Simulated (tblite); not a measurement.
# Geometry relaxation, with input and output: C₇H₁₂SSi (part 1 of 4)

The run: geometry relaxation of C₇H₁₂SSi. Method and program: GFN2-xTB geometry optimisation, gas phase (tblite 0.8.0).

It belongs to a series of runs on one base structure; here: ring closed by a new C-C bond.

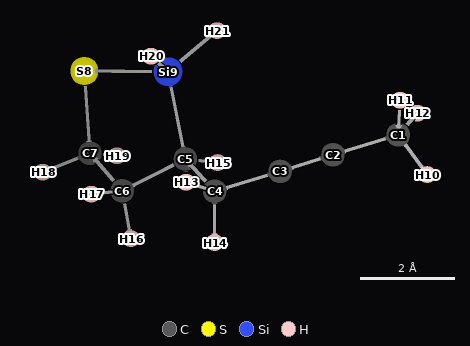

Figure 1. The structure as given in the input (ball-and-stick view, seen at a tilt; atoms are numbered from 1 in the order of the input). Bond lengths as drawn: C–C 1.19 to 1.56 Å, C–H 1.08 to 1.12 Å, C–S 1.83 Å, C–Si 1.91 Å, H–Si 1.49 Å and S–Si 2.15 Å.

## Summary

```json
{"quantity": "outcome", "value": "converged"}
{"quantity": "total energy", "value": "−708.9709 eV"}
{"quantity": "hardware", "value": "1 CPU thread, shared host"}
{"quantity": "wall time", "value": "1.4 s"}
{"quantity": "peak memory", "value": "0.18 GiB"}
```

## The input
```
{"job": {"kind": "relax", "xc": "GFN2-xTB", "basis": "xTB"}, "charge": 0, "multiplicity": 1}
C      4.139800     0.588600     0.416300
C      2.794300    -0.009100     0.378700
C      1.715200    -0.514200     0.368100
C      0.363700    -1.109200     0.329200
C     -0.675600    -0.185600    -0.290800
C     -2.002400    -0.945500    -0.580900
C     -3.083200     0.030300    -1.056100
S     -3.204600     1.404900     0.151600
Si    -1.138700     1.339800     0.760100
H      4.893400    -0.143100     0.153500
H      4.359500     0.973400     1.413700
H      4.191600     1.420700    -0.288400
H      0.061900    -1.399500     1.364800
H      0.425000    -2.046700    -0.245900
H     -0.295700     0.207700    -1.252400
H     -1.833800    -1.709400    -1.333500
H     -2.338500    -1.470300     0.325800
H     -4.052100    -0.483700    -1.132300
H     -2.830500     0.441800    -2.029300
H     -1.065500     1.051100     2.217600
H     -0.432700     2.575000     0.329700
```

The first line tells a small driver script what to run in tblite; the rest is the geometry in Å.

Run as:
```bash
OMP_NUM_THREADS=1 python <driver script> task.json out
```

## What the program printed
```
step      E/eV     max force
  0    -708.85536    1.657
  1    -708.83417    4.026
  2    -708.91334    0.306
  3    -708.92414    0.254
  4    -708.94019    0.358
  5    -708.94534    0.182
  6    -708.94999    0.142
  7    -708.95273    0.153
  8    -708.95489    0.135
  9    -708.95594    0.086
 10    -708.95661    0.056
 11    -708.95722    0.070
 12    -708.95779    0.063
 13    -708.95820    0.040
 14    -708.95848    0.036
 15    -708.95872    0.035
 16    -708.95897    0.040
 17    -708.95919    0.039
 18    -708.95935    0.031
 19    -708.95950    0.028
 20    -708.95967    0.037
 21    -708.95985    0.036
 22    -708.96002    0.037
 23    -708.96015    0.030
 24    -708.96026    0.032
 25    -708.96038    0.032
 26    -708.96054    0.038
 27    -708.96074    0.047
 28    -708.96097    0.054
 29    -708.96121    0.056
 30    -708.96147    0.050
 31    -708.96174    0.037
 32    -708.96199    0.034
 33    -708.96220    0.030
 34    -708.96237    0.035
 35    -708.96256    0.038
 36    -708.96283    0.044
 37    -708.96317    0.052
 38    -708.96350    0.041
 39    -708.96378    0.043
 40    -708.96405    0.047
 41    -708.96442    0.064
 42    -708.96494    0.082
 43    -708.96554    0.067
 44    -708.96604    0.046
 45    -708.96642    0.042
 46    -708.96675    0.045
 47    -708.96706    0.046
 48    -708.96730    0.034
 49    -708.96751    0.033
 50    -708.96773    0.042
 51    -708.96802    0.048
 52    -708.96831    0.039
 53    -708.96853    0.028
 54    -708.96866    0.026
 55    -708.96876    0.025
 56    -708.96887    0.023
 57    -708.96895    0.020
 58    -708.96901    0.015
 59    -708.96905    0.015
 60    -708.96909    0.014
 61    -708.96913    0.015
 62    -708.96918    0.016
 63    -708.96923    0.019
 64    -708.96929    0.020
 65    -708.96936    0.015
 66    -708.96942    0.017
 67    -708.96947    0.014
 68    -708.96953    0.019
 69    -708.96958    0.020
 70    -708.96965    0.021
 71    -708.96974    0.025
 72    -708.96985    0.026
 73    -708.96995    0.023
 74    -708.97004    0.020
 75    -708.97013    0.019
 76    -708.97021    0.022
 77    -708.97030    0.027
 78    -708.97037    0.020
 79    -708.97043    0.016
 80    -708.97050    0.018
 81    -708.97058    0.026
 82    -708.97067    0.027
 83    -708.97074    0.018
 84    -708.97080    0.015
 85    -708.97084    0.016
 86    -708.97088    0.016
 87    -708.97090    0.010
 88    -708.97092    0.010
```

## Trajectory as extended XYZ (Å, eV, eV/Å), 39 of the 89 frames kept, from step=0 to step=88
```
21
Properties=species:S:1:pos:R:3:forces:R:3 step=0 energy=-708.85536
C     4.1398    0.5886    0.4163   -0.7490  -0.0020   0.0220
C     2.7943   -0.0091    0.3787    1.4520   0.6140   0.0750
C     1.7152   -0.5142    0.3681   -1.5660  -0.5420   0.0160
C     0.3637   -1.1092    0.3292    0.6600  -0.2290   0.4660
C    -0.6756   -0.1856   -0.2908   -0.5470   0.0940  -0.3280
C    -2.0024   -0.9455   -0.5809    0.3570   0.3460   0.2550
C    -3.0832    0.0303   -1.0561    0.2650  -0.6310   0.2790
S    -3.2046    1.4049    0.1516   -0.0840   0.0440  -0.0230
Si   -1.1387    1.3398    0.7601    0.0910   0.1310   0.2470
H     4.8934   -0.1431    0.1535    0.0520  -0.1820  -0.0700
H     4.3595    0.9734    1.4137   -0.1060  -0.0720  -0.0230
H     4.1916    1.4207   -0.2884   -0.0390  -0.0770   0.0050
H     0.0619   -1.3995    1.3648    0.2000   0.2750  -0.5590
H     0.4250   -2.0467   -0.2459    0.0230   0.1700   0.0110
H    -0.2957    0.2077   -1.2524   -0.0140  -0.3110   0.1820
H    -1.8338   -1.7094   -1.3335    0.0050  -0.1120  -0.2790
H    -2.3385   -1.4703    0.3258    0.0430   0.2690  -0.0990
H    -4.0521   -0.4837   -1.1323    0.2120   0.3440   0.1550
H    -2.8305    0.4418   -2.0293    0.0260   0.1290  -0.0440
H    -1.0655    1.0511    2.2176   -0.0340   0.1710  -0.4960
H    -0.4327    2.5750    0.3297   -0.2480  -0.4300   0.2050
21
Properties=species:S:1:pos:R:3:forces:R:3 step=2 energy=-708.91334
C     4.1270    0.5894    0.4167   -0.0230  -0.1130  -0.0300
C     2.7994   -0.0080    0.3801   -0.2300  -0.1190   0.0430
C     1.7066   -0.5137    0.3691    0.0780   0.1660   0.0550
C     0.3749   -1.1147    0.3380   -0.0010   0.1780  -0.2320
C    -0.6869   -0.1839   -0.2968    0.1490  -0.0530   0.1990
C    -1.9940   -0.9392   -0.5761    0.1390  -0.2150  -0.1140
C    -3.0762    0.0169   -1.0503    0.2490   0.0130  -0.0280
S    -3.2064    1.4058    0.1511    0.0020  -0.0160  -0.0190
Si   -1.1371    1.3425    0.7653   -0.0990  -0.0420  -0.0380
H     4.8937   -0.1467    0.1520   -0.1910   0.0410   0.0110
H     4.3569    0.9718    1.4132   -0.1230  -0.0560  -0.0150
H     4.1907    1.4190   -0.2884   -0.0690  -0.0360  -0.0170
H     0.0663   -1.3932    1.3526    0.0740   0.1090  -0.0480
H     0.4256   -2.0430   -0.2457    0.0540   0.0580  -0.0170
H    -0.2959    0.2001   -1.2485    0.0240  -0.2050  -0.0010
H    -1.8338   -1.7113   -1.3395   -0.0030   0.0900  -0.0260
H    -2.3373   -1.4637    0.3237    0.0630   0.1860   0.0170
H    -4.0473   -0.4756   -1.1283    0.0620   0.1520   0.1570
H    -2.8300    0.4444   -2.0293    0.0010  -0.0160   0.1900
H    -1.0663    1.0553    2.2058   -0.0180   0.1130  -0.2270
H    -0.4386    2.5646    0.3347   -0.1360  -0.2360   0.1400
21
Properties=species:S:1:pos:R:3:forces:R:3 step=5 energy=-708.94534
C     4.1172    0.5842    0.4155   -0.0270   0.0370   0.0140
C     2.7937   -0.0120    0.3843    0.1410   0.0870  -0.0010
C     1.6997   -0.5021    0.3730   -0.1540   0.0070  -0.0270
C     0.3783   -1.1057    0.3283   -0.0080  -0.0520   0.0790
C    -0.6803   -0.1869   -0.2900   -0.0080  -0.0200  -0.1520
C    -1.9793   -0.9476   -0.5793   -0.0270   0.0690   0.0310
C    -3.0563    0.0130   -1.0456   -0.0450   0.0870   0.0600
S    -3.2061    1.4038    0.1489   -0.0120  -0.0070   0.0040
Si   -1.1486    1.3355    0.7598   -0.0790  -0.1210  -0.1100
H     4.8782   -0.1485    0.1512   -0.0440  -0.0870  -0.0250
H     4.3434    0.9653    1.4116   -0.0740  -0.0210   0.0300
H     4.1823    1.4136   -0.2896   -0.0830  -0.0240  -0.0180
H     0.0757   -1.3804    1.3430    0.0200   0.0180   0.0620
H     0.4320   -2.0359   -0.2491    0.0670   0.0230  -0.0650
H    -0.2932    0.1788   -1.2470    0.0640  -0.0320  -0.0760
H    -1.8316   -1.7089   -1.3480    0.0610  -0.0520  -0.0360
H    -2.3308   -1.4467    0.3262    0.0510  -0.0300   0.0680
H    -4.0372   -0.4585   -1.1111    0.0520   0.0120   0.0980
H    -2.8264    0.4463   -2.0170    0.1010   0.0410  -0.0410
H    -1.0685    1.0666    2.1858   -0.0200   0.0150   0.0970
H    -0.4512    2.5428    0.3484    0.0250   0.0510   0.0070
21
Properties=species:S:1:pos:R:3:forces:R:3 step=7 energy=-708.95273
C     4.1133    0.5841    0.4158    0.0110  -0.0120   0.0000
C     2.7929   -0.0111    0.3857   -0.1500  -0.0270  -0.0150
C     1.6942   -0.4942    0.3728    0.0960   0.0760  -0.0190
C     0.3784   -1.1053    0.3285   -0.0010  -0.0240   0.0190
C    -0.6779   -0.1898   -0.2964   -0.0090  -0.0300  -0.0710
C    -1.9761   -0.9478   -0.5795   -0.0480  -0.0140  -0.0210
C    -3.0513    0.0176   -1.0412   -0.0140   0.0220  -0.0360
S    -3.2075    1.4032    0.1488   -0.0590   0.0510   0.0390
Si   -1.1565    1.3260    0.7517    0.0900   0.0280   0.0540
H     4.8692   -0.1544    0.1494   -0.0290  -0.0380  -0.0050
H     4.3338    0.9618    1.4133   -0.0220   0.0060   0.0360
H     4.1738    1.4105   -0.2914   -0.0450   0.0130  -0.0200
H     0.0799   -1.3750    1.3445   -0.0180  -0.0260   0.0660
H     0.4389   -2.0319   -0.2543    0.0530   0.0020  -0.0150
H    -0.2875    0.1691   -1.2525    0.0700   0.0050  -0.1130
H    -1.8273   -1.7105   -1.3522   -0.0010   0.0130   0.0630
H    -2.3247   -1.4425    0.3313    0.0590  -0.0420   0.0020
H    -4.0309   -0.4519   -1.0985   -0.0200  -0.0330   0.0260
H    -2.8185    0.4494   -2.0144    0.0590   0.0160  -0.0060
H    -1.0709    1.0718    2.1841   -0.0310  -0.0040   0.0200
H    -0.4544    2.5378    0.3540    0.0060   0.0190  -0.0050
21
Properties=species:S:1:pos:R:3:forces:R:3 step=9 energy=-708.95594
C     4.1116    0.5837    0.4161   -0.0240  -0.0120  -0.0030
C     2.7902   -0.0092    0.3854   -0.0520   0.0070  -0.0070
C     1.6913   -0.4892    0.3714   -0.0040   0.0080   0.0050
C     0.3782   -1.1065    0.3300   -0.0100   0.0170  -0.0250
C    -0.6769   -0.1922   -0.3039    0.0230   0.0270   0.0100
C    -1.9776   -0.9477   -0.5803    0.0190   0.0000  -0.0060
C    -3.0510    0.0212   -1.0409    0.0020  -0.0290  -0.0110
S    -3.2106    1.4057    0.1512    0.0230   0.0190   0.0310
Si   -1.1552    1.3230    0.7505    0.0640   0.0430   0.0390
H     4.8636   -0.1594    0.1484   -0.0300   0.0050   0.0090
H     4.3283    0.9606    1.4158   -0.0010  -0.0010  -0.0110
H     4.1674    1.4096   -0.2931   -0.0080  -0.0010   0.0080
H     0.0807   -1.3744    1.3490   -0.0130  -0.0180  -0.0240
H     0.4453   -2.0302   -0.2574    0.0350  -0.0080   0.0310
H    -0.2809    0.1652   -1.2614    0.0220  -0.0300  -0.0300
H    -1.8255   -1.7112   -1.3506   -0.0410   0.0000   0.0350
H    -2.3186   -1.4437    0.3338    0.0390  -0.0110  -0.0280
H    -4.0293   -0.4513   -1.0918   -0.0270  -0.0100  -0.0270
H    -2.8114    0.4518   -2.0141    0.0070   0.0010   0.0260
H    -1.0738    1.0734    2.1858   -0.0260  -0.0110  -0.0180
H    -0.4548    2.5378    0.3556    0.0020   0.0040  -0.0040
21
Properties=species:S:1:pos:R:3:forces:R:3 step=12 energy=-708.95779
C     4.1072    0.5830    0.4160   -0.0190   0.0170   0.0000
C     2.7848   -0.0060    0.3845    0.0350   0.0310   0.0050
C     1.6873   -0.4864    0.3715   -0.0420  -0.0150   0.0190
C     0.3770   -1.1058    0.3288    0.0000  -0.0070   0.0020
C    -0.6740   -0.1902   -0.3078    0.0000  -0.0040  -0.0100
C    -1.9760   -0.9463   -0.5805    0.0110   0.0130   0.0120
C    -3.0513    0.0205   -1.0401   -0.0020   0.0140   0.0440
S    -3.2079    1.4079    0.1555    0.0510  -0.0360  -0.0100
Si   -1.1483    1.3252    0.7524   -0.0190  -0.0190  -0.0470
H     4.8570   -0.1619    0.1488   -0.0190  -0.0010   0.0010
H     4.3251    0.9597    1.4156   -0.0030  -0.0010  -0.0100
H     4.1631    1.4089   -0.2930    0.0060   0.0020   0.0040
H     0.0792   -1.3761    1.3476   -0.0210   0.0000  -0.0340
H     0.4529   -2.0305   -0.2554    0.0010  -0.0110   0.0060
H    -0.2752    0.1594   -1.2687   -0.0070  -0.0130   0.0250
H    -1.8292   -1.7124   -1.3468   -0.0070  -0.0140  -0.0270
H    -2.3106   -1.4458    0.3326    0.0100   0.0080   0.0210
H    -4.0310   -0.4518   -1.0920    0.0180   0.0170  -0.0220
H    -2.8070    0.4533   -2.0109   -0.0170   0.0010   0.0190
H    -1.0785    1.0724    2.1859   -0.0040  -0.0160   0.0120
H    -0.4537    2.5399    0.3556    0.0290   0.0360  -0.0070
21
Properties=species:S:1:pos:R:3:forces:R:3 step=14 energy=-708.95848
C     4.1042    0.5834    0.4159    0.0070   0.0140  -0.0010
C     2.7821   -0.0036    0.3845   -0.0130   0.0080   0.0060
C     1.6848   -0.4850    0.3730    0.0160   0.0050   0.0190
C     0.3764   -1.1057    0.3278    0.0050  -0.0200   0.0050
C    -0.6725   -0.1897   -0.3097   -0.0090  -0.0330  -0.0110
C    -1.9743   -0.9456   -0.5803   -0.0160  -0.0220   0.0000
C    -3.0508    0.0207   -1.0373    0.0100   0.0080   0.0070
S    -3.2036    1.4068    0.1570   -0.0060  -0.0080   0.0000
Si   -1.1459    1.3254    0.7508    0.0180  -0.0030  -0.0170
H     4.8523   -0.1629    0.1491   -0.0110  -0.0050  -0.0050
H     4.3234    0.9592    1.4148   -0.0010   0.0090   0.0100
H     4.1616    1.4088   -0.2927    0.0080   0.0160  -0.0090
H     0.0770   -1.3768    1.3446   -0.0320  -0.0040   0.0050
H     0.4565   -2.0313   -0.2540   -0.0110  -0.0110  -0.0140
H    -0.2729    0.1556   -1.2706   -0.0010   0.0110   0.0010
H    -1.8315   -1.7135   -1.3467    0.0040   0.0060  -0.0180
H    -2.3063   -1.4458    0.3333    0.0020   0.0090   0.0300
H    -4.0307   -0.4507   -1.0934    0.0170   0.0120  -0.0010
H    -2.8063    0.4540   -2.0077   -0.0110   0.0060   0.0060
H    -1.0809    1.0711    2.1856    0.0060  -0.0100  -0.0150
H    -0.4517    2.5425    0.3554    0.0200   0.0120   0.0000
21
Properties=species:S:1:pos:R:3:forces:R:3 step=16 energy=-708.95897
C     4.1026    0.5849    0.4158    0.0090   0.0060   0.0000
C     2.7801   -0.0009    0.3851   -0.0300   0.0010   0.0060
C     1.6836   -0.4843    0.3756    0.0240   0.0010   0.0140
C     0.3763   -1.1071    0.3274   -0.0020  -0.0120   0.0010
C    -0.6720   -0.1916   -0.3115    0.0050  -0.0110   0.0040
C    -1.9742   -0.9468   -0.5800   -0.0060  -0.0200  -0.0030
C    -3.0498    0.0213   -1.0349    0.0100  -0.0110  -0.0250
S    -3.2010    1.4054    0.1582   -0.0250   0.0220   0.0210
Si   -1.1429    1.3253    0.7481    0.0330   0.0100   0.0090
H     4.8485   -0.1638    0.1489   -0.0070   0.0030  -0.0050
H     4.3223    0.9596    1.4149    0.0030   0.0130   0.0090
H     4.1613    1.4100   -0.2932    0.0080   0.0140  -0.0050
H     0.0730   -1.3776    1.3429   -0.0240  -0.0100   0.0170
H     0.4578   -2.0328   -0.2541   -0.0070  -0.0070  -0.0130
H    -0.2717    0.1539   -1.2716   -0.0010   0.0080  -0.0160
H    -1.8329   -1.7138   -1.3480   -0.0020   0.0080   0.0030
H    -2.3033   -1.4451    0.3361   -0.0050   0.0030   0.0070
H    -4.0292   -0.4491   -1.0945   -0.0070  -0.0010   0.0150
H    -2.8067    0.4549   -2.0051    0.0070   0.0100  -0.0070
H    -1.0819    1.0694    2.1843    0.0130  -0.0040  -0.0380
H    -0.4487    2.5451    0.3552    0.0050  -0.0200   0.0050
```

Hardware: one thread of Arm Neoverse N1. The machine was shared with other jobs.
